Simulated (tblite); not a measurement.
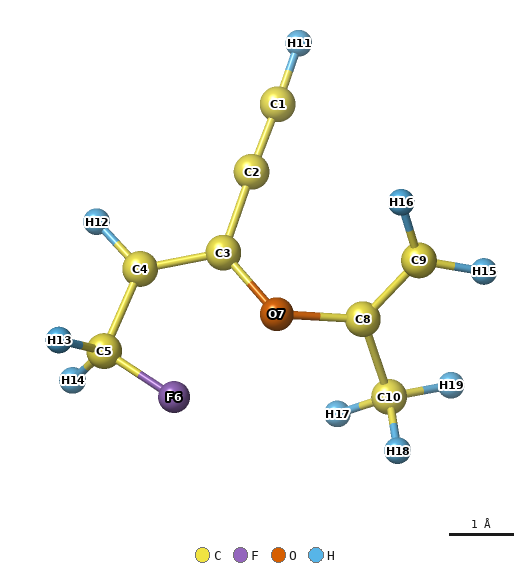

This is the input geometry for a relaxation of C8H9FO. A ball-and-stick model, seen face on.

These are results of tblite, GFN2-xTB geometry optimisation, gas phase, not measurements.

```xyz
19

C    -1.0272    2.7539    0.8833
C    -1.0229    1.5934    0.5607
C    -0.9737    0.1936    0.2215
C    -2.1024   -0.3731   -0.2075
C    -2.1594   -1.8271   -0.5796
F    -0.8692   -2.2875   -0.3998
O     0.1651   -0.5777    0.2871
C     1.4523   -0.0469    0.2445
C     1.9464    0.7500    1.1696
C     2.2704   -0.4385   -0.9372
H    -1.0673    3.7971    1.1567
H    -3.0139    0.2057   -0.2618
H    -2.8770   -2.3774    0.0563
H    -2.4663   -1.8385   -1.6401
H     2.9587    1.1083    1.0117
H     1.3612    1.0551    2.0546
H     1.5995   -0.4932   -1.8182
H     2.7073   -1.4629   -0.7542
H     3.1087    0.2749   -1.0553
```

What does the optimiser find from here?

Answer. The largest move after the best rigid fit is that of F6, 2.39 Å. Largest moves by element: F 2.39 Å, H 2.12 Å, O 0.87 Å, C 0.38 Å. Some distances before and after: C10–H18 1.129 → 1.088 Å, C1–H11 1.079 → 1.049 Å, C9–H16 1.104 → 1.075 Å, C10–H19 1.107 → 1.085 Å. Bond angles that change, for instance: C4–C5–H14 105.0° → 111.5°, C4–C5–F6 104.8° → 110.7°, C2–C3–O7 124.1° → 118.8°. Among other motions, groups turn about C4–C5 by about 150°, C3–O7 by about 60°, O7–C8 by about 40°. Over 237 geometry steps the energy falls by 20.3 kcal/mol.

History of the run:

| step | E − E(0), kcal/mol |
| --- | --- |
| 0 | 0.00 |
| 1 | -4.99 |
| 2 | -7.67 |
| 3 | -9.08 |
| 4 | -10.67 |
| 5 | -11.22 |
| 6 | -11.89 |
| 7 | -12.40 |
| 8 | -12.67 |
| 9 | -12.93 |
| 10 | -13.15 |
| 22 | -14.13 |
| 34 | -15.04 |
| 46 | -15.87 |
| 58 | -16.98 |
| 70 | -17.35 |
| 82 | -17.44 |
| 94 | -17.75 |
| 106 | -17.90 |
| 118 | -18.03 |
| 129 | -18.06 |
| 141 | -18.18 |
| 153 | -18.33 |
| 165 | -18.98 |
| 177 | -19.30 |
| 189 | -19.75 |
| 201 | -20.04 |
| 213 | -20.22 |
| 225 | -20.29 |
| 237 | -20.30 |

The structure at the end:

```xyz
19

C    -0.9083    2.8180    0.6301
C    -0.9363    1.6456    0.3734
C    -0.9457    0.2687    0.0221
C    -2.0610   -0.4643    0.1213
C    -2.1173   -1.9033   -0.2662
F    -3.0896   -2.5604    0.4491
O     0.1819   -0.2804   -0.5337
C     1.4259    0.0682   -0.0623
C     1.6655    0.5011    1.1667
C     2.4729   -0.1666   -1.1062
H    -0.9038    3.8390    0.8715
H    -2.9755   -0.0168    0.4740
H    -2.3789   -2.0248   -1.3261
H    -1.1666   -2.4103   -0.0677
H     2.6655    0.7382    1.4753
H     0.8857    0.6375    1.8946
H     2.3210    0.5164   -1.9409
H     2.3902   -1.1823   -1.4884
H     3.4645   -0.0143   -0.6942
```

After the run, drawn alike:

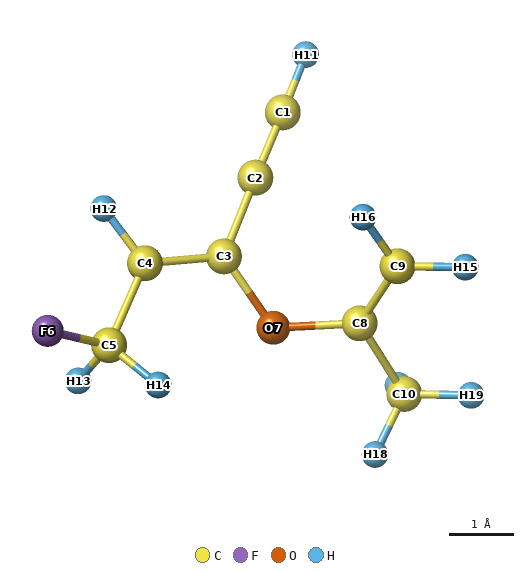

The GFN2-xTB geometry optimisation behind this (19 atoms in its input) needed 3.2 s of wall time on one thread of Arm Neoverse N1, with a peak memory of 0.18 GiB. The host was shared with other jobs.
